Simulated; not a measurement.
Single-point calculation, with input and output: Si2H4O2F2

System: Si2H4O2F2.
Method: RKS PBE1PBE/def2-TZVPP.

The geometry comes from this level: PBE0-D4/def2-TZVP.

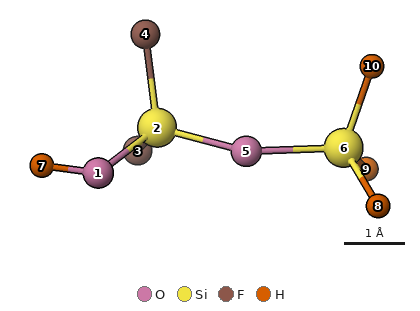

*The input geometry (ball-and-stick view, seen at a tilt; atoms are numbered from 1 in the order of the input).*

Input file:
```yaml
crystal:
  periodic: [false, false, false]
  atoms:
    - {symbol: O, position_ang: [-1.909519, 0.651595, 1.316894]}
    - {symbol: Si, position_ang: [-0.326536, 0.579653, 1.025195]}
    - {symbol: F, position_ang: [0.304594, 2.027263, 0.956688]}
    - {symbol: F, position_ang: [0.435757, -0.150553, 2.201987]}
    - {symbol: O, position_ang: [-0.107487, -0.192003, -0.347882]}
    - {symbol: Si, position_ang: [0.784293, -0.865815, -1.548511]}
    - {symbol: H, position_ang: [-2.217290, 1.093271, 2.109017]}
    - {symbol: H, position_ang: [-0.151239, -1.364233, -2.582990]}
    - {symbol: H, position_ang: [1.687666, 0.157924, -2.128174]}
    - {symbol: H, position_ang: [1.582963, -1.988302, -0.999124]}
basis:
  gaussian: {orbitals: def2-TZVPP}
hamiltonian: {xc: {name: PBE1PBE}}
scf: {lower_state_search: off}
```

Hardware: 4 threads of INTEL XEON PLATINUM @ 2.10GHz, 23 GiB of memory available, shared host.

Launch command:
```bash
dft run in.yaml --threads 4 --pin off --events-out ev --progress --plain --max-ram 10444MiB
```

Output:
```
Error: YAML parse error: error: line 16 column 19: hamiltonian.xc: no functional is named "PBE1PBE"; the names, which are not case-sensitive, are SVWN5, SPW92, PBE, PBE0, PBEsol, revPBE, revPBE0, RPBE, rPW86-PBE, HSE06, wPBEh, LC-wPBE, HISS, HF, BLYP, B3LYP, B3LYP5, BHLYP, CAM-B3LYP, r2SCAN, r2SCANh, r2SCAN0, r2SCAN50, B97, wB97, wB97X, wB97X-V, B97M-V, wB97M-V, B2PLYP, B2GP-PLYP, PBE0-DH, PBE-QIDH
  --> <input>:16:19
   |
14 | basis:
15 |   gaussian: {orbitals: def2-TZVPP}
16 | hamiltonian: {xc: {name: PBE1PBE}}
   |                   ^ hamiltonian.xc: no functional is named "PBE1PBE"; the names, which are not case-sensitive, are SVWN5, SPW92, PBE, PBE0, PBEsol, revPBE, revPBE0, RPBE, rPW86-PBE, HSE06, wPBEh, LC-wPBE, HISS, HF, BLYP, B3LYP, B3LYP5, BHLYP, CAM-B3LYP, r2SCAN, r2SCANh, r2SCAN0, r2SCAN50, B97, wB97, wB97X, wB97X-V, B97M-V, wB97M-V, B2PLYP, B2GP-PLYP, PBE0-DH, PBE-QIDH
17 | scf: {lower_state_search: off}
   |
```

Outcome:

```json
{"quantity": "outcome", "value": "refused by the program"}
```

Diagnosis:

A setting was made wrong on purpose: method. The program refused the input: “YAML parse error: error: line 16 column 19: hamiltonian.xc: no functional is named "PBE1PBE" …”

Cost: the run behind this (10 atoms in its input) lasted 0.05 s of wall time on 4 threads of Intel Xeon Platinum 8581C. The machine was shared, and the program was a development build.
